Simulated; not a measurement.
**What a change does: single-point calculation on CH5FOSSi**

System: CH5FOSSi.
Method of run 1: RKS PBE0-D4/def2-TZVPP.

The geometry comes from this level: PBE0-D4/def2-TZVP. Text and figures count atoms from 1; the logs count them from 0 in places.

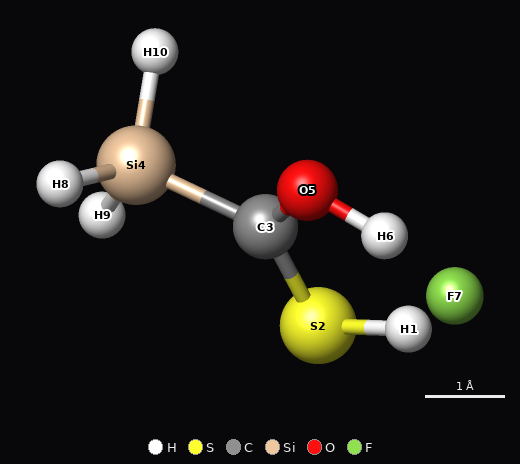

Figure 1. The structure as given in the input (ball-and-stick view, seen at a tilt; atoms are numbered from 1 in the order of the input). Bond lengths as drawn: C–O 1.26 Å, C–S 1.70 Å, C–Si 1.91 Å, H–O 1.16 Å, H–S 1.53 Å and H–Si 1.48 Å.

Input, run 1:
```yaml
crystal:
  periodic: [false, false, false]
  atoms:
    - {symbol: H, position_ang: [1.395163, 1.289781, -1.384673]}
    - {symbol: S, position_ang: [1.675284, 0.012565, -0.597658]}
    - {symbol: C, position_ang: [0.067125, 0.044377, -0.060965]}
    - {symbol: Si, position_ang: [-0.572366, -1.317996, 1.119191]}
    - {symbol: O, position_ang: [-0.756515, 0.942737, -0.399357]}
    - {symbol: H, position_ang: [-0.219156, 1.692942, -1.106368]}
    - {symbol: F, position_ang: [0.612006, 2.226209, -1.763709]}
    - {symbol: H, position_ang: [-0.974011, -0.646646, 2.377934]}
    - {symbol: H, position_ang: [0.515209, -2.294476, 1.349753]}
    - {symbol: H, position_ang: [-1.742838, -1.949594, 0.465954]}
basis:
  gaussian: {orbitals: def2-TZVPP}
hamiltonian: {xc: pbe0, dispersion: d4}
output: {orbitals: {seedname: orbitals}}
```

Launched with:
```bash
dft run in.yaml --threads 4 --pin off --events-out ev --progress --plain --max-ram 9574MiB
```

Hardware: 4 threads of Arm Neoverse V1, 23 GiB of memory available, shared host.

Output (run 1):
```
Functional definition: PBE0
  parameter a = 0.25
  parameter kappa = 0.804
  parameter beta = 0.06672455060314922
  exchange = (1 - a)*pbe_x(kappa = kappa, mu = beta*pi^2/3) + a*exact_x
  correlation = pbe_c(beta = beta)
1388 factors; their error is unknown
mean field evaluation 1: about -24580.2233 eV, gradient 5.2e1 eV
mean field evaluation 2: about -24566.6176 eV, gradient 9.8e1 eV
mean field evaluation 4: about -24584.8078 eV, gradient 7.3e0 eV
mean field evaluation 8: about -24584.9060 eV, gradient 3.7e-1 eV
mean field evaluation 16: about -24584.9491 eV, gradient 3.5e-4 eV
mean field -24584.94912508 eV, -903.4802160696 hartree, gradient 4.2e-5 eV, S^2 0.000000; 0 other end points of the search recorded, 0 dependent functions left out
reference -24584.94915450 eV, -903.4802171510 hartree; 29, 29 occupied and 218, 218 virtual orbitals, 1388 factors
Total energy: -24585.13872103 eV, -903.4871835923 hartree
```

For run 2 the input was changed thus:
```diff
-    - {symbol: H, position_ang: [1.395163, 1.289781, -1.384673]}
-    - {symbol: S, position_ang: [1.675284, 0.012565, -0.597658]}
-    - {symbol: C, position_ang: [0.067125, 0.044377, -0.060965]}
-    - {symbol: Si, position_ang: [-0.572366, -1.317996, 1.119191]}
-    - {symbol: O, position_ang: [-0.756515, 0.942737, -0.399357]}
-    - {symbol: H, position_ang: [-0.219156, 1.692942, -1.106368]}
-    - {symbol: F, position_ang: [0.612006, 2.226209, -1.763709]}
-    - {symbol: H, position_ang: [-0.974011, -0.646646, 2.377934]}
-    - {symbol: H, position_ang: [0.515209, -2.294476, 1.349753]}
-    - {symbol: H, position_ang: [-1.742838, -1.949594, 0.465954]}
+    - {symbol: H, position_ang: [1.399764, 1.625013, -1.620512]}
+    - {symbol: S, position_ang: [1.679123, -0.077099, -0.539435]}
+    - {symbol: C, position_ang: [0.116825, -0.024915, -0.029535]}
+    - {symbol: Si, position_ang: [-0.590196, -1.349364, 1.146664]}
+    - {symbol: O, position_ang: [-0.760507, 0.893154, -0.360269]}
+    - {symbol: H, position_ang: [-0.361632, 1.564439, -0.965174]}
+    - {symbol: F, position_ang: [0.831978, 2.344488, -1.921223]}
+    - {symbol: H, position_ang: [-1.010341, -0.663141, 2.393230]}
+    - {symbol: H, position_ang: [0.463369, -2.350829, 1.411137]}
+    - {symbol: H, position_ang: [-1.768484, -1.961847, 0.485217]}
```

Predict how the results change.

With the same method and basis, run 2 lies 9.0 kcal/mol lower. The HOMO goes from −8.43 to −7.56 eV.

Output (run 2):
```
Functional definition: PBE0
  parameter a = 0.25
  parameter kappa = 0.804
  parameter beta = 0.06672455060314922
  exchange = (1 - a)*pbe_x(kappa = kappa, mu = beta*pi^2/3) + a*exact_x
  correlation = pbe_c(beta = beta)
1388 factors; their error is unknown
mean field evaluation 1: about -24580.7061 eV, gradient 5.2e1 eV
mean field evaluation 2: about -24570.6066 eV, gradient 8.8e1 eV
mean field evaluation 4: about -24585.2561 eV, gradient 5.2e0 eV
mean field evaluation 8: about -24585.2979 eV, gradient 7.6e-2 eV
mean field evaluation 16: about -24585.3423 eV, gradient 5.1e-5 eV
mean field -24585.34231064 eV, -903.4946653726 hartree, gradient 5.2e-5 eV, S^2 0.000000; 0 other end points of the search recorded, 0 dependent functions left out
reference -24585.34234039 eV, -903.4946664658 hartree; 29, 29 occupied and 218, 218 virtual orbitals, 1388 factors
Total energy: -24585.52832360 eV, -903.5015012227 hartree
```

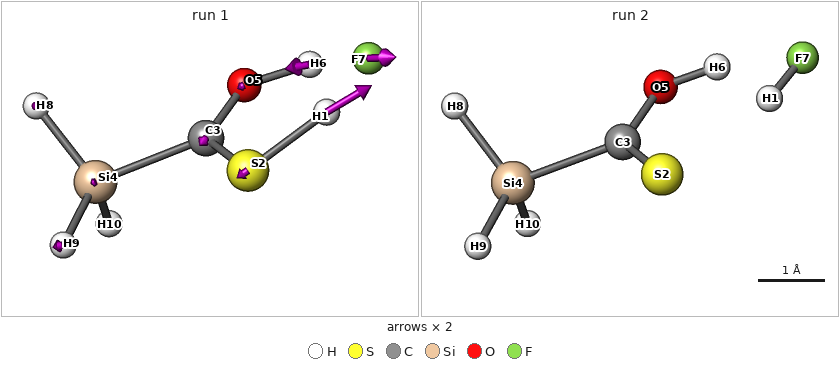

Figure 2. The two input geometries at one scale (ball-and-stick view, seen at a tilt). The pink arrows on the first give the shifts of the atoms after the best rigid fit, magnified 2 times. The largest move after the best rigid fit is that of H1, 0.41 Å. Largest moves by element: H 0.41 Å, F 0.30 Å, S 0.11 Å, C 0.09 Å, O 0.06 Å, Si 0.05 Å. Among the contacts that change: H1–S2 1.526 → 2.036 Å, H1–F7 1.278 → 0.965 Å, O5–H6 1.163 → 0.988 Å, S2–C3 1.696 → 1.644 Å.

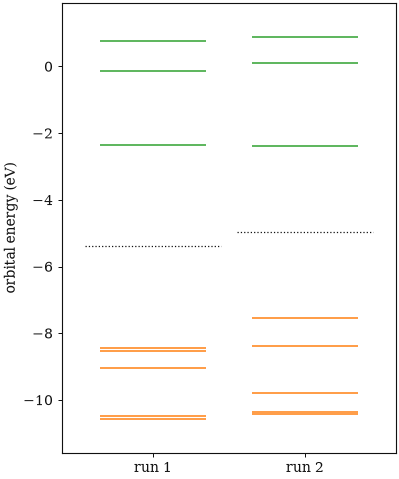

Figure 3. The five highest filled and three lowest empty orbital energies of the two runs; the dotted lines part filled from empty levels. The HOMO–LUMO gap is 6.07 eV in run 1 and 5.18 eV in run 2.

The two runs side by side:

```csv
quantity,run 1,run 2
outcome,converged,converged
total energy (hartree),−903.487184,−903.501501
HOMO (eV),−8.43,−7.56
LUMO (eV),−2.36,−2.37
basis functions,247,247
wall time (shared host),3.6 s,3.3 s
```
